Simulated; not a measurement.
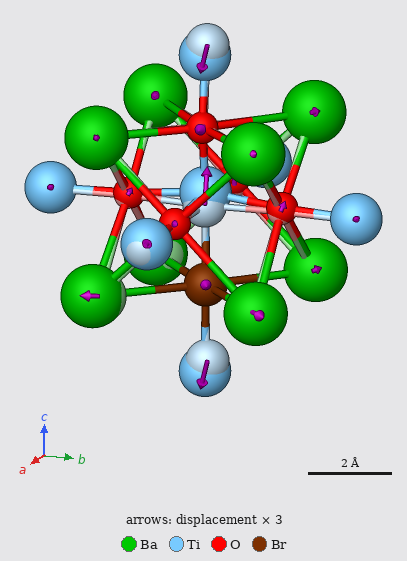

A relaxation of a defect cell of composition Ba8Ti8O23Br (cell charge −1). The starting structure is drawn faded, the final one solid; purple arrows show the displacements, 3 times their true length.

A ball-and-stick model of the atoms within 4.2 Å of the atom that moves most (axes of the cell of the calculation (origin shifted)), seen slightly off an axis.

Theory: DFT, PBEsol, PAW, plane waves. Set-up: plane-wave cutoff 420 eV; k-point mesh 1 × 1 × 1; mesh shifted by (0.25, 0.25, 0.25); collinear spin; atoms relaxed in a fixed cell; force threshold 0.03 eV/Å; at most 80 steps.

What did the optimiser do to the structure, and how much energy did it gain?

Answer. The energy falls by 4.283 eV per cell of the calculation in 16 geometry steps. Largest force component: 14 eV/Å at the start, 0.023 eV/Å at the end. A Ti atom moves most: 0.33 Å roughly along [−1 0 2]. By element the largest moves are Ti 0.33 Å, O 0.25 Å, Ba 0.23 Å, Br 0.13 Å. The cell stays as it was. Near-neighbour distances that change, for instance: Ba–Ti 3.411 → 3.869 Å, Ba–Ti 3.414 → 3.776 Å, Ba–O 2.824 → 3.131 Å, Ba–Ti 3.462 → 3.766 Å. Bond angles that change, for instance: Ti–O–Ti 177.3° → 154.1°, O–Ti–Br 179.6° → 159.8°, O–Ti–O 89.8° → 106.7°. Cost: 25 s on 1 × NVIDIA GB200 with 8 threads of Arm Neoverse-V2, peak memory 1.8 GiB.

Limits of the set-up: the periodic images lie only 7.9 Å apart, so the values are limited by the cell's size; the cell is charged, on a uniform background, and energies carry no finite-size correction.
